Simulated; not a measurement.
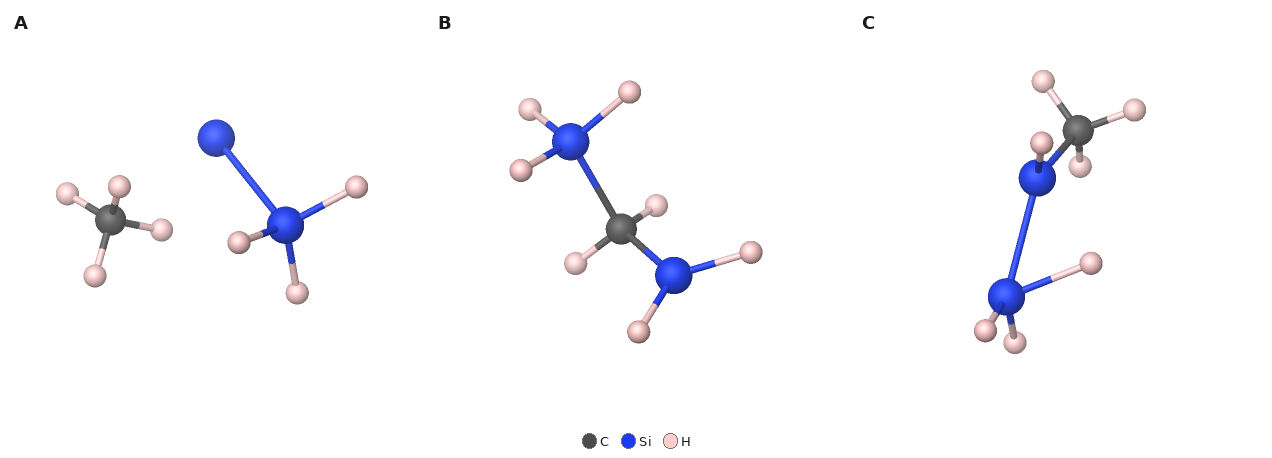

3 stationary structures of one formula. Charge +1, singlet. Geometries: PBE-D4/def2-SVP. Electronic energies: PBE-D4/def2-SVP, without zero-point energy. No frequency run is at hand to confirm each as a minimum. Each is one conformer, not always the lowest.

Question: Which is lowest in energy, and by how much?

Answer: C is lowest; B lies 0.185 eV above it, A lies 1.469 eV above it.

Time and hardware: 3 timed runs behind this (inputs of 10 atoms) took 14 to 30 s of wall time each, on 2 threads of Arm Neoverse V2. The hosts were shared, so the times are rough. The program was a development build.
